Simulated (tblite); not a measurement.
## Geometry relaxation, with input and output: C4H12SSi2 (part 1 of 2)

- system: C4H12SSi2
- method: GFN2-xTB geometry optimisation, gas phase (tblite 0.8.0)

It belongs to a series of runs on one base structure; here: terminal N group replaced by H.

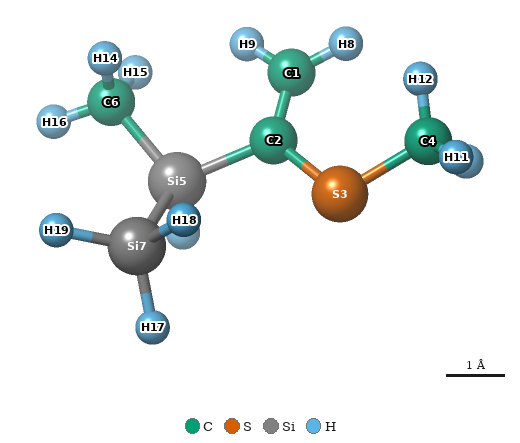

Figure 1. The structure as given in the input (ball-and-stick view, seen at a tilt; atoms are numbered from 1 in the order of the input). Bond lengths as drawn: C–C 1.33 Å, C–H 1.08 to 1.13 Å, C–S 1.79 to 1.80 Å, C–Si 1.84 to 1.86 Å, H–Si 1.46 to 1.49 Å and Si–Si 2.22 Å.

### The input
```
{"job": {"kind": "relax", "xc": "GFN2-xTB", "basis": "xTB"}, "charge": 0, "multiplicity": 1}
C      1.330200     1.212100     0.195500
C      0.600300     0.161800    -0.179600
S      1.314500    -1.471400    -0.420200
C      3.075000    -1.361800    -0.105600
Si    -1.211900     0.344500    -0.430500
C     -1.771900     1.864400     0.476300
Si    -2.318200    -1.486800     0.171500
H      2.390200     1.202500     0.379000
H      0.801500     2.162500     0.326200
H      3.587300    -1.167100    -1.055200
H      3.400000    -2.375500     0.242400
H      3.338400    -0.589400     0.622500
H     -1.405500     0.605100    -1.849100
H     -1.624000     1.783500     1.568000
H     -1.173100     2.750700     0.107500
H     -2.820000     2.122000     0.293400
H     -2.565300    -2.286500    -1.020400
H     -1.423800    -2.265600     1.072000
H     -3.533500    -1.196000     0.938600
```

The first line tells a small driver script what to run in tblite; the rest is the geometry in Å.

Hardware: 1 CPU thread, shared host.

Run as:
```bash
OMP_NUM_THREADS=1 python <driver script> task.json out
```

### Output
```
step      E/eV     max force
  0    -579.84281    1.964
  1    -580.00377    0.830
  2    -580.04306    0.615
  3    -580.06387    0.419
  4    -580.09726    0.569
  5    -580.12602    0.481
  6    -580.13839    0.270
  7    -580.14874    0.208
  8    -580.15975    0.375
  9    -580.17091    0.376
 10    -580.18065    0.283
 11    -580.18597    0.149
 12    -580.18815    0.111
 13    -580.19012    0.109
 14    -580.19265    0.153
 15    -580.19576    0.150
 16    -580.19902    0.135
 17    -580.20175    0.154
 18    -580.20386    0.141
 19    -580.20581    0.124
 20    -580.20766    0.092
 21    -580.20926    0.088
 22    -580.21062    0.084
 23    -580.21188    0.097
 24    -580.21332    0.117
 25    -580.21520    0.125
 26    -580.21755    0.111
 27    -580.22018    0.111
 28    -580.22266    0.130
 29    -580.22479    0.149
 30    -580.22670    0.131
 31    -580.22845    0.109
 32    -580.23017    0.108
 33    -580.23193    0.142
 34    -580.23357    0.153
 35    -580.23489    0.105
 36    -580.23586    0.071
 37    -580.23671    0.067
 38    -580.23761    0.149
 39    -580.23875    0.214
 40    -580.24016    0.171
 41    -580.24218    0.070
 42    -580.24266    0.047
 43    -580.24350    0.059
 44    -580.24409    0.063
 45    -580.24494    0.073
 46    -580.24577    0.076
 47    -580.24656    0.065
 48    -580.24727    0.092
 49    -580.24795    0.086
 50    -580.24870    0.060
 51    -580.24925    0.045
 52    -580.24970    0.052
 53    -580.25020    0.076
 54    -580.25090    0.101
 55    -580.25187    0.109
 56    -580.25281    0.087
 57    -580.25339    0.058
 58    -580.25370    0.048
 59    -580.25393    0.051
 60    -580.25421    0.053
 61    -580.25451    0.036
 62    -580.25468    0.031
 63    -580.25479    0.029
 64    -580.25498    0.042
 65    -580.25523    0.049
 66    -580.25550    0.042
 67    -580.25573    0.044
 68    -580.25594    0.041
 69    -580.25616    0.045
 70    -580.25639    0.039
 71    -580.25655    0.030
 72    -580.25667    0.028
 73    -580.25680    0.031
 74    -580.25701    0.040
 75    -580.25729    0.044
 76    -580.25765    0.044
 77    -580.25808    0.050
 78    -580.25864    0.055
 79    -580.25929    0.060
 80    -580.25996    0.054
 81    -580.26043    0.042
 82    -580.26084    0.046
 83    -580.26135    0.067
 84    -580.26223    0.098
 85    -580.26326    0.094
 86    -580.26421    0.064
 87    -580.26484    0.073
 88    -580.26534    0.065
 89    -580.26586    0.069
 90    -580.26677    0.065
 91    -580.26753    0.059
 92    -580.26841    0.060
 93    -580.26909    0.059
 94    -580.26952    0.046
 95    -580.26983    0.047
 96    -580.27011    0.044
 97    -580.27045    0.038
 98    -580.27080    0.045
 99    -580.27130    0.056
100    -580.27184    0.065
101    -580.27254    0.071
102    -580.27337    0.067
103    -580.27431    0.092
104    -580.27511    0.086
105    -580.27563    0.060
106    -580.27605    0.055
107    -580.27640    0.053
108    -580.27678    0.057
109    -580.27753    0.066
110    -580.27815    0.073
111    -580.27850    0.040
112    -580.27866    0.028
113    -580.27877    0.035
114    -580.27892    0.037
115    -580.27923    0.058
116    -580.27954    0.051
117    -580.27993    0.049
118    -580.28024    0.043
119    -580.28042    0.031
120    -580.28051    0.026
121    -580.28062    0.023
122    -580.28072    0.027
123    -580.28081    0.034
124    -580.28091    0.027
125    -580.28104    0.028
126    -580.28122    0.036
127    -580.28144    0.034
128    -580.28163    0.024
129    -580.28175    0.018
130    -580.28182    0.021
131    -580.28190    0.021
132    -580.28202    0.022
133    -580.28216    0.021
134    -580.28227    0.017
135    -580.28233    0.017
136    -580.28236    0.014
137    -580.28240    0.014
138    -580.28246    0.016
139    -580.28255    0.019
140    -580.28264    0.024
141    -580.28273    0.024
142    -580.28283    0.021
143    -580.28294    0.021
144    -580.28306    0.024
145    -580.28316    0.020
146    -580.28324    0.017
147    -580.28329    0.016
148    -580.28334    0.016
149    -580.28339    0.019
150    -580.28346    0.025
151    -580.28353    0.025
152    -580.28361    0.020
153    -580.28366    0.016
154    -580.28369    0.015
155    -580.28371    0.009
```

### Trajectory as extended XYZ (Å, eV, eV/Å), 12 of the 156 frames kept, from step=0 to step=155
```
19
Properties=species:S:1:pos:R:3:forces:R:3 step=0 energy=-579.84281
C     1.3302    1.2121    0.1955   -0.4790   0.2360  -0.0540
C     0.6003    0.1618   -0.1796    1.9350  -0.0880   0.3250
S     1.3145   -1.4714   -0.4202   -0.9150   0.2890   0.0330
C     3.0750   -1.3618   -0.1056    1.0070  -0.5180  -0.0260
Si   -1.2119    0.3445   -0.4305   -0.5740   0.1390  -0.8130
C    -1.7719    1.8644    0.4763    0.2480   1.8520   0.3980
Si   -2.3182   -1.4868    0.1715   -0.1040  -1.2330   0.8220
H     2.3902    1.2025    0.3790    0.0050   0.0920  -0.0190
H     0.8015    2.1625    0.3262    0.6110  -0.4560   0.0130
H     3.5873   -1.1671   -1.0552   -0.0590   0.0880   0.2130
H     3.4000   -2.3755    0.2424   -0.3390   0.9130  -0.1230
H     3.3384   -0.5894    0.6225   -0.1750  -0.3640  -0.0830
H    -1.4055    0.6051   -1.8491    0.0340   0.1600  -0.4710
H    -1.6240    1.7835    1.5680   -0.0830   0.1250  -0.5730
H    -1.1731    2.7507    0.1075   -0.7280  -0.7900   0.5600
H    -2.8200    2.1220    0.2934    0.2850  -0.2000   0.0800
H    -2.5653   -2.2865   -1.0204   -0.2200  -0.1520   0.0410
H    -1.4238   -2.2656    1.0720   -0.3910   0.0300  -0.2010
H    -3.5335   -1.1960    0.9386   -0.0590  -0.1250  -0.1230
19
Properties=species:S:1:pos:R:3:forces:R:3 step=14 energy=-580.19265
C     1.4146    1.2459    0.1981    0.0450   0.0380   0.0100
C     0.6714    0.2138   -0.1754   -0.0450   0.0050   0.0170
S     1.2762   -1.4287   -0.4235   -0.0370   0.0190  -0.0220
C     3.0695   -1.3632   -0.1238    0.0550  -0.0050   0.0040
Si   -1.2055    0.3644   -0.4807   -0.0740  -0.0230  -0.1010
C    -1.7773    1.9258    0.4587    0.0110  -0.0250  -0.0080
Si   -2.3076   -1.5644    0.2070    0.0160   0.0840  -0.0230
H     2.4762    1.2114    0.3763    0.0470   0.0050  -0.0240
H     0.9523    2.2057    0.3496    0.0570   0.0020  -0.0030
H     3.5857   -1.1164   -1.0472   -0.0020   0.0500   0.0040
H     3.3656   -2.3524    0.2135   -0.0430   0.0010  -0.0370
H     3.2890   -0.6340    0.6477   -0.0040  -0.0370   0.0420
H    -1.3507    0.6560   -1.9322    0.0400  -0.0450   0.1410
H    -1.6206    1.7993    1.5273   -0.0330   0.0580  -0.0100
H    -1.2480    2.8251    0.1498   -0.0500  -0.0880  -0.0040
H    -2.8363    2.1052    0.2976    0.0230  -0.0330   0.0120
H    -2.6791   -2.4024   -0.9290    0.0050  -0.0530  -0.0850
H    -1.5205   -2.3949    1.1139    0.0430  -0.0290   0.0430
H    -3.5645   -1.2870    0.9046   -0.0530   0.0750   0.0440
19
Properties=species:S:1:pos:R:3:forces:R:3 step=28 energy=-580.22266
C     1.4793    1.2712    0.1826    0.0050  -0.0300  -0.0130
C     0.6959    0.2518   -0.1460   -0.0540  -0.0080  -0.0360
S     1.2663   -1.3951   -0.4410    0.0630   0.0660  -0.0360
C     3.0574   -1.3603   -0.1224    0.0070  -0.0010   0.0230
Si   -1.1846    0.3557   -0.4443    0.0100  -0.1120   0.0650
C    -1.8220    1.9022    0.4621    0.0240  -0.0020  -0.0430
Si   -2.3067   -1.5629    0.2191   -0.0730  -0.0460   0.0020
H     2.5515    1.2017    0.2786   -0.0150   0.0220   0.0270
H     1.0569    2.2445    0.3734    0.0130  -0.0690  -0.0370
H     3.5977   -0.9781   -0.9851   -0.0680   0.0320   0.0160
H     3.3357   -2.3925    0.0639    0.0430  -0.0030  -0.0080
H     3.2531   -0.7557    0.7576    0.0180  -0.0590   0.0220
H    -1.3021    0.5998   -1.8961    0.0010   0.0370  -0.0260
H    -1.6606    1.8462    1.5353    0.0130  -0.0010  -0.0340
H    -1.3253    2.7924    0.0918   -0.0510   0.0930   0.0460
H    -2.8876    2.0213    0.2951    0.0090   0.0210  -0.0020
H    -2.6889   -2.4081   -0.9186    0.0470   0.0360   0.0360
H    -1.5533   -2.4133    1.1456   -0.0410   0.0420  -0.0190
H    -3.5724   -1.2115    0.8810    0.0480  -0.0200   0.0160
19
Properties=species:S:1:pos:R:3:forces:R:3 step=42 energy=-580.24266
C     1.4996    1.2477    0.1570   -0.0170  -0.0050   0.0010
C     0.7079    0.2336   -0.1670    0.0100   0.0000   0.0140
S     1.2887   -1.4066   -0.4701    0.0180  -0.0300  -0.0260
C     3.0717   -1.3648   -0.1101    0.0180   0.0120   0.0180
Si   -1.1753    0.3566   -0.4353    0.0010   0.0340   0.0040
C    -1.8402    1.9129    0.4469    0.0010  -0.0330  -0.0150
Si   -2.3212   -1.5413    0.2457    0.0200  -0.0210   0.0140
H     2.5712    1.1805    0.2542   -0.0090  -0.0200   0.0170
H     1.0748    2.2190    0.3389   -0.0020   0.0330   0.0060
H     3.6055   -0.8142   -0.8806   -0.0460   0.0010   0.0030
H     3.3919   -2.4030   -0.1028   -0.0050   0.0380  -0.0200
H     3.2345   -0.9198    0.8671   -0.0050  -0.0190   0.0140
H    -1.2923    0.5982   -1.8899   -0.0180   0.0110  -0.0060
H    -1.6690    1.8740    1.5199    0.0090   0.0050  -0.0390
H    -1.4047    2.8350    0.0726    0.0090  -0.0460   0.0010
H    -2.9137    1.9736    0.2897    0.0280   0.0300   0.0190
H    -2.6548   -2.3833   -0.9044   -0.0360  -0.0060   0.0060
H    -1.6012   -2.3953    1.1900    0.0380   0.0070   0.0180
H    -3.5830   -1.1936    0.9107   -0.0150   0.0090  -0.0300
19
Properties=species:S:1:pos:R:3:forces:R:3 step=56 energy=-580.25281
C     1.4804    1.2232    0.1672   -0.0160  -0.0100   0.0180
C     0.6942    0.2159   -0.1917    0.0090  -0.0220   0.0370
S     1.2903   -1.4263   -0.4783   -0.0400   0.0550  -0.0290
C     3.0674   -1.3466   -0.1036   -0.0270  -0.0030   0.0050
Si   -1.1891    0.3463   -0.4654    0.0210  -0.0150  -0.0830
C    -1.8143    1.9085    0.4259    0.0040   0.0120   0.0080
Si   -2.3222   -1.5474    0.2530    0.0280   0.0400   0.0000
H     2.5457    1.1401    0.3142   -0.0290   0.0150  -0.0090
H     1.0618    2.2013    0.3344    0.0030  -0.0250   0.0010
H     3.5650   -0.6758   -0.7977    0.0050  -0.0150  -0.0120
H     3.4366   -2.3598   -0.2260    0.0150   0.0080  -0.0200
H     3.2071   -1.0223    0.9228    0.0150   0.0080   0.0300
H    -1.3327    0.6159   -1.9142    0.0140  -0.0370   0.0170
H    -1.6123    1.8695    1.4916    0.0110   0.0090   0.0340
H    -1.3675    2.8171    0.0363    0.0240   0.0150  -0.0100
H    -2.8882    1.9990    0.3007   -0.0210  -0.0030  -0.0020
H    -2.6771   -2.4282   -0.8605    0.0150  -0.0180   0.0010
H    -1.5675   -2.3411    1.2244   -0.0190  -0.0120  -0.0040
H    -3.5873   -1.1801    0.8994   -0.0130  -0.0010   0.0180
19
Properties=species:S:1:pos:R:3:forces:R:3 step=70 energy=-580.25639
C     1.4583    1.2176    0.1917    0.0150   0.0010   0.0080
C     0.6832    0.2109   -0.1898   -0.0040   0.0030   0.0040
S     1.2847   -1.4195   -0.5078    0.0230   0.0030  -0.0070
C     3.0582   -1.3404   -0.1120   -0.0070   0.0130   0.0040
Si   -1.1933    0.3418   -0.4851   -0.0070   0.0010   0.0380
C    -1.7958    1.9130    0.4116   -0.0020   0.0080  -0.0030
Si   -2.3203   -1.5418    0.2638   -0.0190  -0.0070  -0.0080
H     2.5224    1.1410    0.3420    0.0160   0.0070   0.0130
H     1.0327    2.1903    0.3680   -0.0050  -0.0110   0.0130
H     3.5529   -0.6339   -0.7718    0.0080  -0.0090  -0.0200
H     3.4431   -2.3412   -0.2788   -0.0010   0.0020  -0.0050
H     3.1897   -1.0581    0.9289   -0.0090  -0.0100   0.0010
H    -1.3162    0.5750   -1.9381   -0.0200   0.0090  -0.0190
H    -1.5766    1.8687    1.4752    0.0000   0.0040  -0.0090
H    -1.3411    2.8169    0.0182    0.0020  -0.0040  -0.0110
H    -2.8710    2.0199    0.3055    0.0040  -0.0130  -0.0130
H    -2.6592   -2.4463   -0.8368   -0.0020   0.0020   0.0040
H    -1.5716   -2.3308    1.2433   -0.0010   0.0080   0.0130
H    -3.5899   -1.1738    0.9045    0.0110  -0.0070  -0.0030
```

Time and hardware: the GFN2-xTB geometry optimisation behind this (19 atoms in its input) took 3.3 s of wall time on one thread of Intel Xeon at 2.7 GHz, with a peak memory of 0.18 GiB. The machine was shared, so the time is rough.
